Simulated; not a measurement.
## Run report: InH$_{3}$ (charge +1), single-point calculation

- system: InH$_{3}$, charge +1, multiplicity 2
- method: wB97M-V/def2-TZVP, UKS, core potentials def2-TZVP

The run did not end well. The geometry is that of the parent species in another charge or spin state. The geometry comes from this level: PBE0-D4/def2-TZVP.

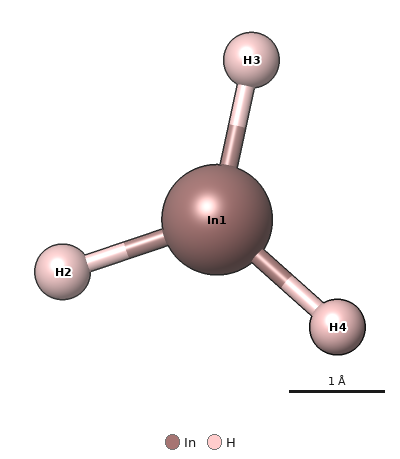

Figure 1. The structure (ball-and-stick view, seen at a tilt; atoms are numbered from 1 in the order of the input). Sticks mark near contacts. Bond lengths as drawn: H–In 1.72 Å.

### Input
```yaml
crystal:
  periodic: [false, false, false]
  atoms:
    - {symbol: In, position_ang: [0.013900, -0.015100, -0.005100]}
    - {symbol: H, position_ang: [0.415500, 1.516000, 0.678200]}
    - {symbol: H, position_ang: [-1.095600, -0.107300, -1.321400]}
    - {symbol: H, position_ang: [0.721800, -1.454000, 0.628000]}
basis:
  gaussian:
    orbitals: def2-TZVP
total_charge: 1
magnetization:
  spin_polarized: true
  initial_magnetization: 1
hamiltonian:
  xc: {name: wB97M-V}
accuracy: high
output: {orbitals: {seedname: orbitals}}
```

Machine: 1 thread of Arm Neoverse V2, 24 GiB of memory available, shared host.

Launch command:
```bash
dft run run.yaml --threads 1 --pin off --max-ram 2610MiB --events-out events.jsonl --progress --plain --runs-dir runs
```

### The program's output
```
Functional definition: wB97M-V
  name "wB97M-V"
  parameter omega = 0.3/bohr
  parameter cx = 0.15
  parameter cx01 = 1.007
  parameter cx10 = 0.259
  parameter css00 = 0.443
  parameter css04 = -1.437
  parameter css10 = -4.535
  parameter css20 = -3.390
  parameter css43 = 4.278
  parameter cos00 = 1.000
  parameter cos10 = 1.358
  parameter cos20 = 2.924
  parameter cos21 = -8.812
  parameter cos60 = -1.390
  parameter cos61 = 9.142
  parameter b = 6.0
  parameter c = 0.01
  gx(w, u) = 1 - cx + cx01*u + cx10*w
  gss(w, u) = css00 + css04*u^4 + css10*w + css20*w^2 + css43*w^4*u^3
  gos(w, u) = cos00 + cos10*w + (cos20 + cos21*u)*w^2 + (cos60 + cos61*u)*w^6
  exchange = spin_sum(e_x_unif_sr(omega)*gx(b97_w, b97_u_x)) + cx*exact_x_sr(omega) + exact_x_lr(omega)
  correlation = spin_sum(e_c_pw_mod_same_spin*gss(b97_w, b97_u_same))
      + integral(e_c_pw_mod_opposite_spin*gos(b97_w_opposite, b97_u_opposite)) + vv10(b, c)
1334 factors; integrals over basis functions are off by at most 2.7e-9 eV
300 factors; integrals over basis functions are off by at most 2.4e-9 eV
mean field evaluation 1: about -5208.5190 eV, gradient 7.8e0 eV
mean field evaluation 2: about -5208.9539 eV, gradient 4.1e0 eV
mean field evaluation 4: about -5209.0383 eV, gradient 3.6e-1 eV
mean field evaluation 8: about -5209.0578 eV, gradient 7.8e-2 eV
mean field evaluation 16: about -5209.0580 eV, gradient 5.6e-3 eV
mean field evaluation 32: about -5209.0601 eV, gradient 4.2e-7 eV
mean field evaluation 64: about -5209.0600 eV, gradient 3.8e-2 eV
```

### Outcome

| quantity | value |
| --- | --- |
| outcome | stopped at the time limit |
| wall time | 3.4 min |
| peak memory | 0.64 GiB |

### Diagnosis

The run was cut off by its time limit, so the output is incomplete.
